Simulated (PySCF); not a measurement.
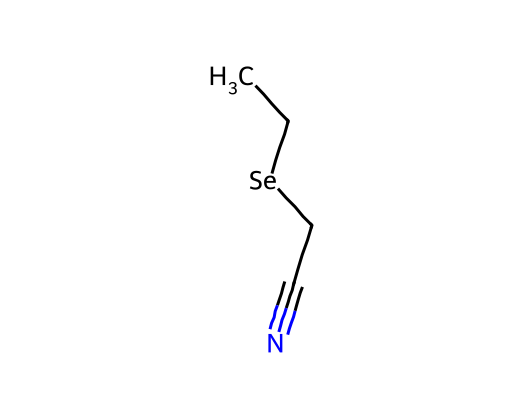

The drawing above gives the connectivity. Computed geometry: PBE0-D3(BJ)/def2-SVP optimisation. No frequency run is at hand to confirm it as a minimum.

Describe the 3D structure.

It has 13 atoms: 4 carbon, 7 hydrogen, 1 nitrogen and 1 selenium (C₄H₇NSe). Its SMILES string is `CC[Se]CC#N`. It has no ring. Among its groups: nitrile. The point group is C1. Coordination: 3 C tetrahedral; 1 Se bent; 1 C linear.

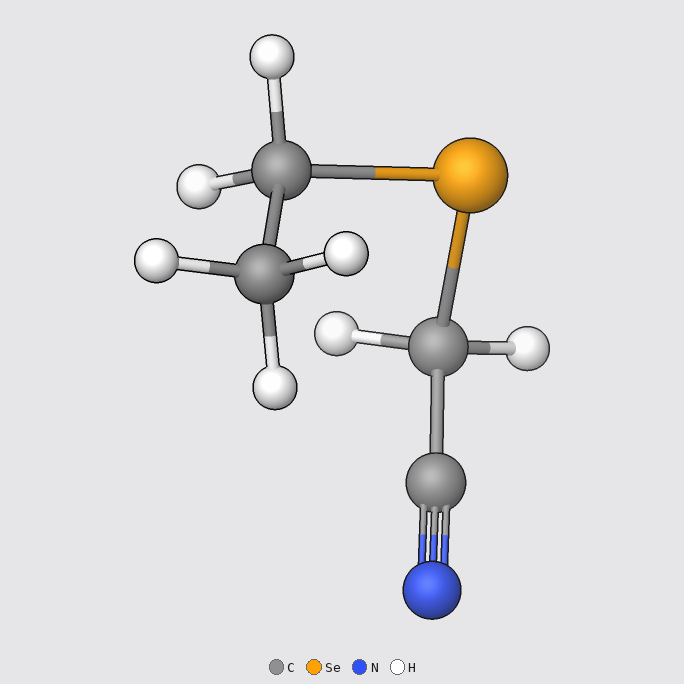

The PBE0-D3(BJ)/def2-SVP geometry optimisation behind this (13 atoms in its input) took 67 s of wall time on one thread (processor not recorded).
